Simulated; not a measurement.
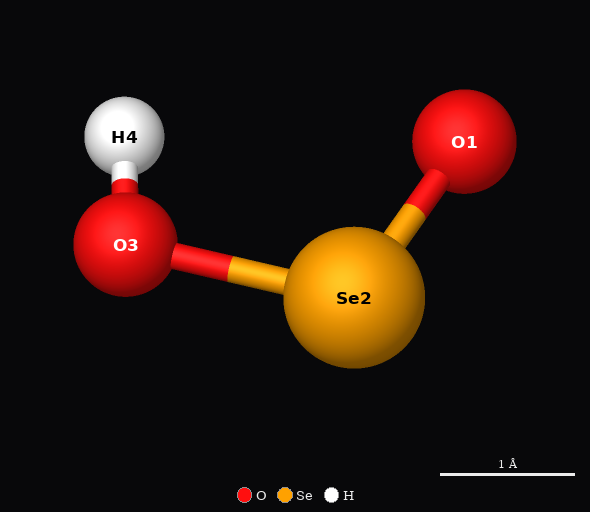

Orthographic view with a scale bar. Charge 0, doublet. The computed structure is the end point of a PBE0-D4/def2-TZVP optimisation. No frequency run is at hand to confirm it as a minimum.

Give an XYZ file in the frame of the picture: x to the right, y up, z towards the viewer, origin at the mean of the atomic positions.

```xyz
4
HO2Se
O    1.48   0.48  -0.30
Se   0.65  -0.69   0.46
O   -1.06  -0.30   0.19
H   -1.07   0.51  -0.35
```

Run time: the PBE0-D4/def2-TZVP run behind this (4 atoms in its input) took 16 s of wall time on 2 threads of Arm Neoverse V2. The host was shared, so the time is rough. The program was a development build.
